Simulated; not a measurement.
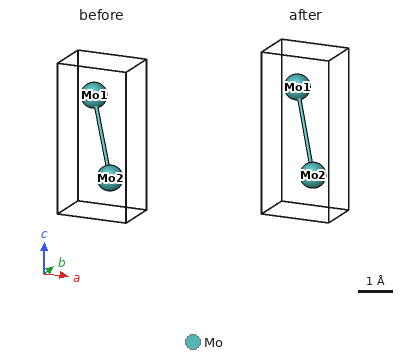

The structure of solid Mo (built on the hcp type) (coarse preliminary run) before (left) and after (right) a relaxation, at one scale.

Style: ball-and-stick. Shown: the cell of the calculation, slightly off an axis.

All numbers below come from an electronic-structure code, DFT PBE, scalar-relativistic, plane waves, PAW.

Input
```yaml
crystal:
  lattice:
    - [2.8061338809, 0.0, 0.0]
    - [-1.4030669405, 2.4301832273, 0.0]
    - [0.0, 0.0, 4.5833520055]
  atoms:
    - { symbol: Mo, position: [0.3333333333, 0.6666666667, 0.75] }
    - { symbol: Mo, position: [0.6666666667, 0.3333333333, 0.25] }
basis:
  ecutwfc: 600
  ecutrho_ratio: 5
kpoints:
  mp_grid: { grid: [8, 8, 4] }
hamiltonian:
  xc: pbe
scf:
  occupations: { method: gaussian, width: 0.05 }
output:
  forces: true
  stress: true
  eigenvalues: true
relax:
  f_tol: 0.03
  max_steps: 60
  cell: { stress_tol: 0.3 }
```

> Describe what moved and what it gained.

Over 5 accepted moves (9 points after the start) the energy falls by 53.8 meV per atom. All forces vanish by symmetry, so only the cell relaxes. The pressure goes from 6.04 to −0.04 GPa. The line search rejected the trial steps at points 1, 5, 6 of the run. The SCF was repeated once at an unchanged geometry on a basis and grid sized afresh for the cell, which shifted the energy by less than 0.05 meV per atom at most. The atoms keep their places relative to the cell (all moves are under 0.005 Å). The volume changes by +3.1 %, with a = b 2.806 → 2.749 Å (−2.0 %), c 4.583 → 4.923 Å (+7.4 %). Near-neighbour distances that change, for instance: Mo1–Mo2 2.807 → 2.929 Å, Mo1–Mo1 2.806 → 2.749 Å. The space group stays P6_3/mmc (No. 194).

Time and hardware: the PBE cell relaxation behind this (2 atoms in its input) needed 7.6 s of wall time on 2 threads (processor not recorded). The program was a development build.
